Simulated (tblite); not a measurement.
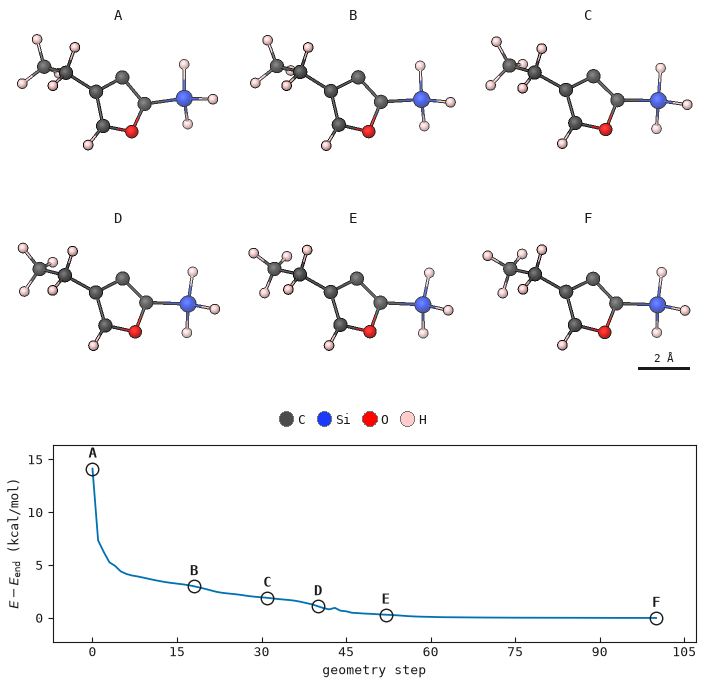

Frames of a relaxation of C6H9OSi (multiplicity 2), marked on the history of the run. The picture is a ball-and-stick view, seen at a tilt.

Theory: tblite 0.8.0, GFN2-xTB geometry optimisation, gas phase. 

Describe the path.

Answer. Over 100 geometry steps the energy falls by 14.1 kcal/mol. An H atom moves most after the best rigid fit: 1.05 Å. Largest moves by element: H 1.05 Å, Si 0.19 Å, C 0.18 Å, O 0.15 Å. Among the contacts that change: C–O 1.294 → 1.347 Å, C–O 1.319 → 1.368 Å, C–H 1.126 → 1.087 Å, C–Si 1.837 → 1.870 Å. Among the angles between lasting bonds that change: C–C–Si 122.7° → 134.3°, Si–C–O 129.0° → 118.6°, O–C–H 124.9° → 117.2°. Among other motions, torsion angles change about C–C by about 45°. Cost: 0.41 s on 1 thread of AMD EPYC 9R45 96-Core Processor (shared host). From step 0 to 18: an H atom moves most (0.21 Å), energy −11.1 kcal/mol. From step 18 to 31: an H atom moves most (0.32 Å), energy −1.09 kcal/mol. From step 31 to 40: H atoms move most (0.23 Å), energy −0.80 kcal/mol. From step 40 to 52: an H atom moves most (0.28 Å), energy −0.79 kcal/mol. From step 52 to 100: an H atom moves most (0.16 Å), energy −0.31 kcal/mol.
